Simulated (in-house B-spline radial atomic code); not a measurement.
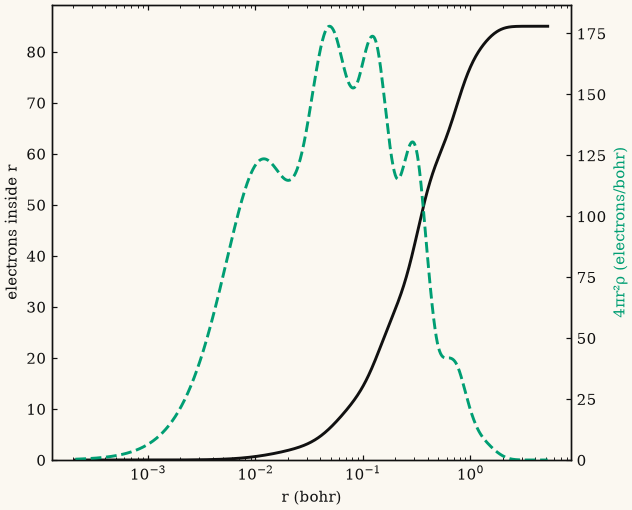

System: the Am¹⁰⁺ ion, configuration [Xe] 4f14 5d10 5f3 6s2 6p2 (high spin). Theory: non-relativistic SCAN, spin-polarised, spherical fractional occupations, point nucleus, basis-set limit (computed with an in-house B-spline radial code).

The plot shows the number of electrons inside radius r (solid) and the radial density 4πr²ρ (dashed).

Describe it and give its main numbers.

The count levels off at 85 electrons. Half of them lie within 0.305 bohr, 90 % within 0.977 bohr and 99 % within 1.83 bohr. The radial density has minima at 0.020, 0.081, 0.21 and 0.60 bohr, where the count stands at 1.9, 11.4, 31.0 and 63.2; these part the shells that the density resolves.

The run behind this took 0.22 s on one thread (processor not recorded).
